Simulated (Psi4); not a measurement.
Molecular dynamics, with input and output: CH$_{5}$OSi (part 1 of 2)

System: CH$_{5}$OSi, multiplicity 2.
Method: MP2/def2-SVP, UHF (Psi4 1.11).

The geometry comes from this level: PBE0-D4/def2-TZVP (4 decimals).

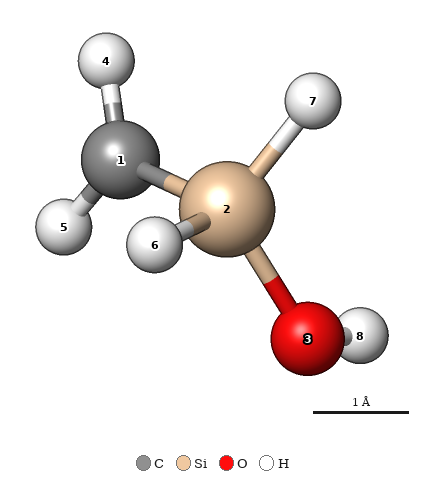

Figure 1. The structure as given in the input (ball-and-stick view, seen at a tilt; atoms are numbered from 1 in the order of the input). Bond lengths as drawn: C–H 1.09 Å, C–Si 1.84 Å, H–O 0.96 Å, H–Si 1.48 to 1.49 Å and O–Si 1.65 Å.

## Input (run.py)
```python
import numpy as np
from ase.calculators.psi4 import Psi4
from ase.io import read
from ase import units
from ase.md.velocitydistribution import MaxwellBoltzmannDistribution, Stationary
from ase.md.verlet import VelocityVerlet

mol = read('ch5osi.sdf')
calc = Psi4(atoms=mol, method='mp2', basis='def2-SVP', memory='1600MB', num_threads=1, charge=0, multiplicity=2, label='psi4-calc', reference='uhf')
calc.psi4.set_options({'num_frozen_docc': 7})
mol.calc = calc

MaxwellBoltzmannDistribution(mol, temperature_K=1000.0, rng=np.random.default_rng(622))
Stationary(mol)
dyn = VelocityVerlet(mol, 1.0 * units.fs)
def show():
    ep, ek = mol.get_potential_energy(), mol.get_kinetic_energy()
    print(f'step {dyn.nsteps:3d}  Epot {ep:14.6f}  Ekin {ek:9.6f}  Etot {ep + ek:14.6f} eV  T {mol.get_temperature():7.1f} K')
dyn.attach(show)
dyn.run(40)
```

## File ch5osi.sdf
```

     RDKit          3D

  8  7  0  0  0  0  0  0  0  0999 V2000
   -0.8615    0.5178   -0.7914 C   0  0  0  0  0  3  0  0  0  0  0  0
    0.6540   -0.0052    0.1111 Si  0  0  0  0  0  4  0  0  0  0  0  0
    0.3028   -0.7244    1.5544 O   0  0  0  0  0  0  0  0  0  0  0  0
   -0.9708    0.4168   -1.8670 H   0  0  0  0  0  0  0  0  0  0  0  0
   -1.7031    0.9915   -0.2933 H   0  0  0  0  0  0  0  0  0  0  0  0
    1.4956    1.1611    0.4806 H   0  0  0  0  0  0  0  0  0  0  0  0
    1.4310   -0.9123   -0.7798 H   0  0  0  0  0  0  0  0  0  0  0  0
   -0.2558   -1.5023    1.5294 H   0  0  0  0  0  0  0  0  0  0  0  0
  2  1  1  0
  3  2  1  0
  4  1  1  0
  5  1  1  0
  6  2  1  0
  7  2  1  0
  8  3  1  0
M  RAD  1   1   2
M  END
$$$$
```

Launched with:
```bash
python run.py
```

## Output
```
gradient() will perform analytic gradient computation.
    For method 'MP2', SCF Algorithm Type (re)set to DISK_DF.

   => Loading Basis Set <=

    Name: DEF2-SVP
    Role: ORBITAL
    Keyword: BASIS

         ---------------------------------------------------------
                                   SCF
                              UHF Reference
                        1 Threads,   1525 MiB Core
         ---------------------------------------------------------

  ==> Geometry <==

    Molecular point group: c1
    Full point group: C1

    Geometry (in Angstrom), charge = 0, multiplicity = 2:

       Center              X                  Y                   Z               Mass
    ------------   -----------------  -----------------  -----------------  -----------------
         C           -1.010522978044     0.300139626462    -1.050961570935    12.000000000000
         SI           0.534656494176     0.111602515046    -0.152733380689    27.976926534650
         O           -0.093946403239    -0.452292291024     1.238356526991    15.994914619570
         H           -1.089252040825     0.049124723524    -2.116068512312     1.007825032230
         H           -1.872477677724     0.954439674639    -0.831852887875     1.007825032230
         H            1.294267369276     1.339925193059     0.046549290312     1.007825032230
         H            1.274032284496    -0.958572259101    -0.927779334441     1.007825032230
         H           -0.925355419995    -0.878474567135     0.928987822461     1.007825032230

  Running in c1 symmetry.

  Rotational constants: A =      0.57571  B =      0.28675  C =      0.21181 [cm^-1]
  Rotational constants: A =  17259.37225  B =   8596.52455  C =   6349.89976 [MHz]
  Nuclear repulsion =  111.803836990940312

  Charge       = 0
  Multiplicity = 2
  Electrons    = 33
  Nalpha       = 17
  Nbeta        = 16

  ==> Algorithm <==

  SCF Algorithm Type is DISK_DF.
  DIIS enabled.
  MOM disabled.
  Fractional occupation disabled.
  Guess Type is SAD.
  Energy threshold   = 1.00e-10
  Density threshold  = 1.00e-10
  Integral threshold = 1.00e-12

  ==> Primary Basis <==

  Basis Set: DEF2-SVP
    Blend: DEF2-SVP
    Number of shells: 35
    Number of basis functions: 71
    Number of Cartesian functions: 74
    Spherical Harmonics?: true
    Max angular momentum: 2

   => Loading Basis Set <=

    Name: (DEF2-SVP AUX)
    Role: JKFIT
    Keyword: DF_BASIS_SCF

  ==> Integral Setup <==

  ==> DiskDFJK: Density-Fitted J/K Matrices <==

    J tasked:                  Yes
    K tasked:                  Yes
    wK tasked:                  No
    Integrals threads:           1
    Memory [MiB]:             1144
    Algorithm:                Core
    Integral Cache:           SAVE
    Schwarz Cutoff:          1E-12
    Fitting Condition:       1E-10

   => Auxiliary Basis Set <=

  Basis Set: (DEF2-SVP AUX)
    Blend: DEF2-UNIVERSAL-JKFIT
    Number of shells: 118
    Number of basis functions: 370
    Number of Cartesian functions: 437
    Spherical Harmonics?: true
    Max angular momentum: 4

  Minimum eigenvalue in the overlap matrix is 8.6589972369E-03.
  Reciprocal condition number of the overlap matrix is 1.7381627192E-03.
    Using symmetric orthogonalization.

  ==> Pre-Iterations <==

  SCF Guess: Superposition of Atomic Densities via on-the-fly atomic UHF (no occupation information).

   -------------------------
    Irrep   Nso     Nmo
   -------------------------
     A         71      71
   -------------------------
    Total      71      71
   -------------------------

  ==> Iterations <==

                           Total Energy        Delta E     RMS |[F,P]|

   @DF-UHF iter SAD:  -403.55949134144186   -4.03559e+02   0.00000e+00
   @DF-UHF iter   1:  -404.24767859536848   -6.88187e-01   6.45638e-03 ADIIS/DIIS
   @DF-UHF iter   2:  -404.34118437225357   -9.35058e-02   3.74781e-03 ADIIS/DIIS
   @DF-UHF iter   3:  -404.36989891281121   -2.87145e-02   6.89982e-04 ADIIS/DIIS
   @DF-UHF iter   4:  -404.37263174668942   -2.73283e-03   2.32932e-04 ADIIS/DIIS
   @DF-UHF iter   5:  -404.37296191505072   -3.30168e-04   9.34816e-05 DIIS
   @DF-UHF iter   6:  -404.37305172344441   -8.98084e-05   4.18764e-05 DIIS
   @DF-UHF iter   7:  -404.37307249996451   -2.07765e-05   1.39997e-05 DIIS
   @DF-UHF iter   8:  -404.37307483367420   -2.33371e-06   4.00423e-06 DIIS
   @DF-UHF iter   9:  -404.37307500387800   -1.70204e-07   1.33731e-06 DIIS
   @DF-UHF iter  10:  -404.37307502115971   -1.72817e-08   4.38263e-07 DIIS
   @DF-UHF iter  11:  -404.37307502312524   -1.96553e-09   1.52245e-07 DIIS
   @DF-UHF iter  12:  -404.37307502340587   -2.80636e-10   5.81541e-08 DIIS
   @DF-UHF iter  13:  -404.37307502345016   -4.42810e-11   2.23089e-08 DIIS
   @DF-UHF iter  14:  -404.37307502345874   -8.58336e-12   9.51984e-09 DIIS
   @DF-UHF iter  15:  -404.37307502345794    7.95808e-13   4.26939e-09 DIIS
   @DF-UHF iter  16:  -404.37307502345880   -8.52651e-13   1.77758e-09 DIIS
   @DF-UHF iter  17:  -404.37307502345948   -6.82121e-13   6.52763e-10 DIIS
   @DF-UHF iter  18:  -404.37307502345993   -4.54747e-13   2.50169e-10 DIIS
   @DF-UHF iter  19:  -404.37307502346005   -1.13687e-13   1.05966e-10 DIIS
   @DF-UHF iter  20:  -404.37307502345919    8.52651e-13   3.77891e-11 DIIS
  Energy and wave function converged.

  ==> Post-Iterations <==

   @Spin Contamination Metric:   8.957635699E-03
   @S^2 Expected:                7.500000000E-01
   @S^2 Observed:                7.589576357E-01
   @S   Expected:                5.000000000E-01
   @S   Observed:                5.000000000E-01

    Orbital Energies [Eh]
    ---------------------

    Alpha Occupied:

       1A    -68.771444     2A    -20.544518     3A    -11.238334
       4A     -6.141224     5A     -4.252971     6A     -4.251454
       7A     -4.251002     8A     -1.323626     9A     -0.946087
      10A     -0.726161    11A     -0.651118    12A     -0.588485
      13A     -0.562173    14A     -0.535173    15A     -0.492221
      16A     -0.454032    17A     -0.400492

    Alpha Virtual:

      18A      0.166931    19A      0.181533    20A      0.202437
      21A      0.232756    22A      0.244595    23A      0.285214
      24A      0.312776    25A      0.345210    26A      0.473233
      27A      0.574549    28A      0.597962    29A      0.648589
      30A      0.660042    31A      0.700964    32A      0.716646
      33A      0.726694    34A      0.754901    35A      0.799026
      36A      0.836695    37A      0.893615    38A      0.917754
      39A      0.961655    40A      1.103656    41A      1.135626
      42A      1.179249    43A      1.330298    44A      1.372736
      45A      1.389304    46A      1.466921    47A      1.594580
      48A      1.640693    49A      1.728924    50A      1.766195
      51A      1.836763    52A      1.864736    53A      1.914606
      54A      1.963228    55A      1.975892    56A      2.042664
      57A      2.156220    58A      2.232426    59A      2.339804
      60A      2.419993    61A      2.456260    62A      2.502413
      63A      2.556237    64A      2.760636    65A      3.053805
      66A      3.130876    67A      3.275367    68A      3.319450
      69A      3.368636    70A      3.511235    71A      4.089436

    Beta Occupied:

       1A    -68.771976     2A    -20.543327     3A    -11.215772
       4A     -6.142006     5A     -4.253391     6A     -4.252874
       7A     -4.251430     8A     -1.319221     9A     -0.863826
      10A     -0.721204    11A     -0.642112    12A     -0.577250
      13A     -0.551182    14A     -0.528591    15A     -0.474072
      16A     -0.446118

    Beta Virtual:

      17A      0.075582    18A      0.181449    19A      0.194097
      20A      0.207891    21A      0.245013    22A      0.253769
      23A      0.299925    24A      0.317905    25A      0.353563
      26A      0.475996    27A      0.575017    28A      0.608685
      29A      0.654697    30A      0.675784    31A      0.704806
      32A      0.736258    33A      0.759753    34A      0.799711
      35A      0.848418    36A      0.864137    37A      0.910324
      38A      0.932498    39A      0.969346    40A      1.105332
      41A      1.139244    42A      1.193123    43A      1.332689
      44A      1.376123    45A      1.395042    46A      1.503393
      47A      1.597865    48A      1.656984    49A      1.731129
      50A      1.779393    51A      1.842536    52A      1.867139
      53A      1.918188    54A      1.967520    55A      1.975818
      56A      2.046604    57A      2.216810    58A      2.248007
      59A      2.343285    60A      2.444365    61A      2.501007
      62A      2.520252    63A      2.566962    64A      2.773111
      65A      3.065904    66A      3.134193    67A      3.284787
      68A      3.321121    69A      3.372113    70A      3.512265
      71A      4.091459

    Final Occupation by Irrep:
              A
    DOCC [    16 ]
    SOCC [     1 ]
    NA   [    17 ]
    NB   [    16 ]

  @DF-UHF Final Energy:  -404.37307502345919

   => Energetics <=

    Nuclear Repulsion Energy =            111.8038369909403116
    One-Electron Energy =                -780.6689554615464886
    Two-Electron Energy =                 264.4920434471469548
    Total Energy =                       -404.3730750234591937

  UHF NO Occupations:
  HONO-2 :   15  A 1.9990404
  HONO-1 :   16  A 1.9972753
  HONO-0 :   17  A 1.0000000
  LUNO+0 :   18  A 0.0027247
  LUNO+1 :   19  A 0.0009596
  LUNO+2 :   20  A 0.0005375
  LUNO+3 :   21  A 0.0002082

Computation Completed

Properties will be evaluated at   0.000000,   0.000000,   0.000000 [a0]

Properties computed using the SCF density matrix

 Multipole Moments:

 ------------------------------------------------------------------------------------
     Multipole            Electronic (a.u.)      Nuclear  (a.u.)        Total (a.u.)
 ------------------------------------------------------------------------------------

 L = 1.  Multiply by 2.5417464519 to convert [e a0] to [Debye]
 Dipole X            :          0.8469986           -1.2251164           -0.3781178
 Dipole Y            :         -0.3857554            0.4750345            0.0892791
 Dipole Z            :          2.1371969           -2.7161944           -0.5789975
 Magnitude           :                                                    0.6972675

 ------------------------------------------------------------------------------------

	total time  =          1 seconds =       0.02 minutes
  Constructing Basis Sets for DFOCC...

   => Loading Basis Set <=

    Name: (DEF2-SVP AUX)
    Role: JKFIT
    Keyword: DF_BASIS_SCF

   => Loading Basis Set <=

    Name: (DEF2-SVP AUX)
    Role: RIFIT
    Keyword: DF_BASIS_CC

  Module DFOCC Options:
  ----------------------------------------------------------------------------
  ACTIVE                        => (empty)
  BASIS_RELATIVISTIC            => (empty)
  BENCH                         => (empty)
  CC_DIIS_MAX_VECS              => (empty)
  CC_DIIS_MIN_VECS              => (empty)
  CC_LAMBDA                     => (empty)
  CC_MAXITER                    => (empty)
  CC_TYPE                       => (empty)
  CHOLESKY                      => (empty)
  CHOLESKY_TOLERANCE            => (empty)
  CI_TYPE                       => (empty)
  COMPUT_S2                     => (empty)
  CUBEPROP_BASIS_FUNCTIONS      => (empty)
  CUBEPROP_FILEPATH             => (empty)
  CUBEPROP_ISOCONTOUR_THRESHOLD => (empty)
  CUBEPROP_ORBITALS             => (empty)
  CUBEPROP_TASKS                => (empty)
  CUBIC_BASIS_TOLERANCE         => (empty)
  CUBIC_BLOCK_MAX_POINTS        => (empty)
  CUBIC_GRID_OVERAGE            => (empty)
  CUBIC_GRID_SPACING            => (empty)
  CUTOFF                        => (empty)
  DDX                           => (empty)
  DEBUG                         => (empty)
  DERTYPE                       => FIRST           !
  DF_BASIS_CC                   => (empty)
  DIE_IF_NOT_CONVERGED          => (empty)
  DKH_ORDER                     => (empty)
  DOCC                          => (empty)
  DO_DIIS                       => (empty)
  DO_LEVEL_SHIFT                => (empty)
  DO_SCS                        => FALSE           !
  DO_SOS                        => FALSE           !
  E3_SCALE                      => (empty)
  EKT_IP                        => (empty)
  EXTERNAL_POTENTIAL_SYMMETRY   => (empty)
  E_CONVERGENCE                 => 1e-08           !
  FREEZE_CORE                   => (empty)
  FREEZE_CORE_POLICY            => (empty)
  FROZEN_DOCC                   => (empty)
  FROZEN_UOCC                   => (empty)
  HESS_TYPE                     => (empty)
  INTEGRAL_CUTOFF               => (empty)
  INTEGRAL_PACKAGE              => (empty)
  LEVEL_SHIFT                   => (empty)
  LINEQ_SOLVER                  => (empty)
  LITERAL_CFOUR                 => (empty)
  LS_THC_BASIS_TOLERANCE        => (empty)
  LS_THC_DF                     => (empty)
  LS_THC_PRUNING_SCHEME         => (empty)
  LS_THC_RADIAL_POINTS          => (empty)
  LS_THC_SPHERICAL_POINTS       => (empty)
  LS_THC_S_EPSILON              => (empty)
  LS_THC_WEIGHTS_TOLERANCE      => (empty)
  MAT_NUM_COLUMN_PRINT          => (empty)
  MAX_MOGRAD_CONVERGENCE        => (empty)
  MAX_RADIAL_MOMENT             => (empty)
  MBIS_D_CONVERGENCE            => (empty)
  MBIS_MAXITER                  => (empty)
  MBIS_PRUNING_SCHEME           => (empty)
  MBIS_RADIAL_POINTS            => (empty)
  MBIS_SPHERICAL_POINTS         => (empty)
  MOLDEN_WITH_VIRTUAL           => (empty)
  MOLDEN_WRITE                  => (empty)
  MO_DIIS_NUM_VECS              => (empty)
  MO_MAXITER                    => (empty)
  MO_STEP_MAX                   => (empty)
  MP2_AMP_TYPE                  => (empty)
  MP2_OS_SCALE                  => (empty)
  MP2_SOS_SCALE                 => (empty)
  MP2_SOS_SCALE2                => (empty)
  MP2_SS_SCALE                  => (empty)
  MP2_TYPE                      => (empty)
  MP_TYPE                       => (empty)
  NAT_ORBS                      => FALSE           !
  NUM_FROZEN_DOCC               => 7               !
  NUM_FROZEN_UOCC               => (empty)
  NUM_GPUS                      => (empty)
  OCC_ORBS_PRINT                => (empty)
  OEPROP                        => (empty)
  OO_SCALE                      => (empty)
  OPT_METHOD                    => (empty)
  ORBITAL_OPTIMIZER_PACKAGE     => (empty)
  ORB_OPT                       => FALSE           !
  ORB_RESP_SOLVER               => (empty)
  ORTH_TYPE                     => (empty)
  PARENT_SYMMETRY               => (empty)
  PCG_BETA_TYPE                 => (empty)
  PCG_CONVERGENCE               => (empty)
  PCG_MAXITER                   => (empty)
  PCM                           => (empty)
  PE                            => (empty)
  PPL_TYPE                      => (empty)
  PRINT                         => (empty)
  PRINT_NOONS                   => (empty)
  PROPERTIES                    => (empty)
  PROPERTIES_ORIGIN             => (empty)
  PUREAM                        => (empty)
  QCHF                          => (empty)
  QC_MODULE                     => (empty)
  RAS1                          => (empty)
  RAS2                          => (empty)
  RAS3                          => (empty)
  RAS4                          => (empty)
  READ_SCF_3INDEX               => (empty)
  REGULARIZATION                => (empty)
```

Run time: the Psi4 run behind this (8 atoms in its input) took 3.6 min on one thread of AMD EPYC 7R43 (Zen 3). The host was shared, so the time is rough.
